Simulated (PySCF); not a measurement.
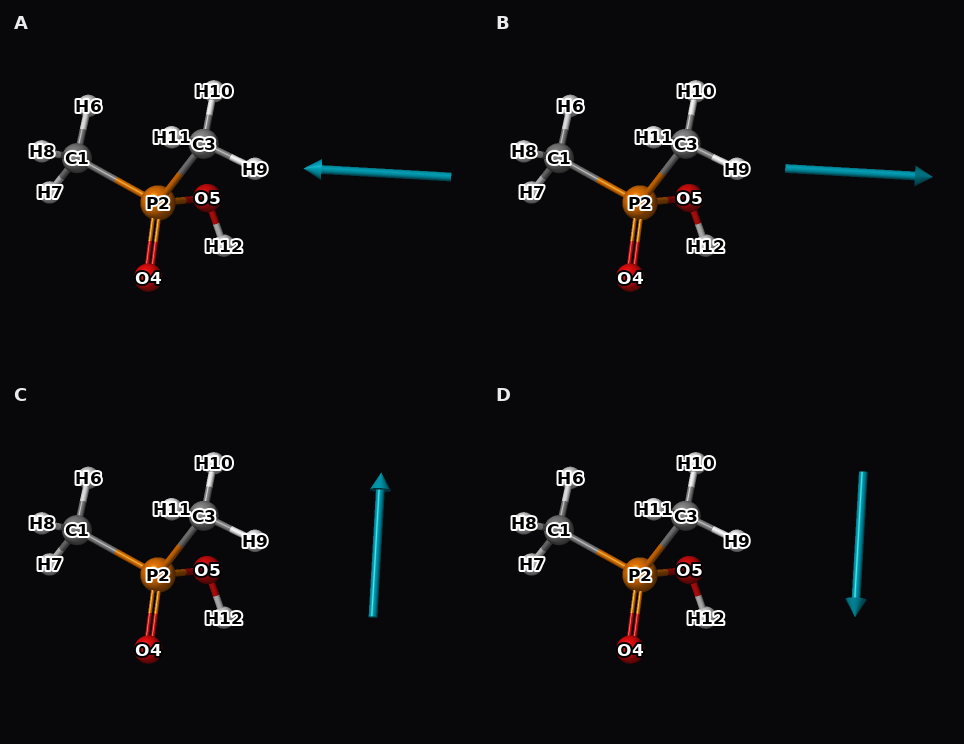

The same molecule four times, each with an arrow. The geometry was computed by an optimisation with PBE0-D3(BJ)/def2-SVP. No frequency run is at hand to confirm it as a minimum. Method: PBE0/pcSseg-1 in benzene (IEF-PCM) (PySCF 2.14.0).

Which arrow points along the dipole moment, from the negative to the positive end?

C. The dipole moment is 3.12 D; it points from the side of O4 to the side of H6, H10 (the outermost atoms at the two ends).

The PBE0/pcSseg-1 NMR shielding run behind this (12 atoms in its input) took 10 s of wall time on one thread of Arm Neoverse V1, with a peak memory of 0.79 GiB. The host was shared with other jobs.
